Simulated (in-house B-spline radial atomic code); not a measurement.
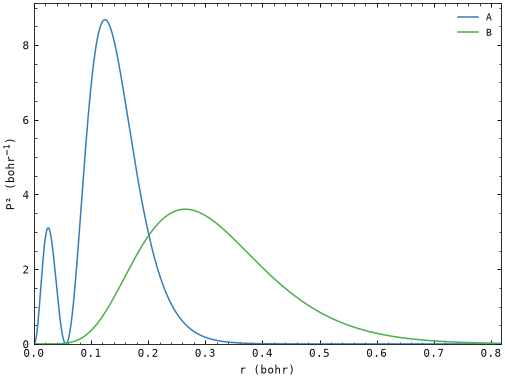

The Np³⁸⁺ ion in the configuration [Ne] 3s2 3p5 3d10 4s2 4p6 4d10 4f10 (3p1/2: 2, 3p3/2: 3, 4f5/2: 4.2857, 4f7/2: 5.7143). Level of theory: Dirac-Hartree-Fock, average of configuration, Fermi nucleus, basis-set limit. Computed with an in-house B-spline radial code.

The plot shows the radial probability densities P² (large components) of 3p1/2 and 4f7/2.

Which curve belongs to which orbital?

A is 3p1/2; B is 4f7/2. 3p1/2: outer maximum at 0.124 bohr, ⟨r⟩ = 0.135 bohr, 1 node, eigenvalue −6858 eV; 4f7/2: outer maximum at 0.265 bohr, ⟨r⟩ = 0.314 bohr, 0 nodes, eigenvalue −1712 eV.

Timing: the calculation behind this took 0.75 s on one thread (processor not recorded).
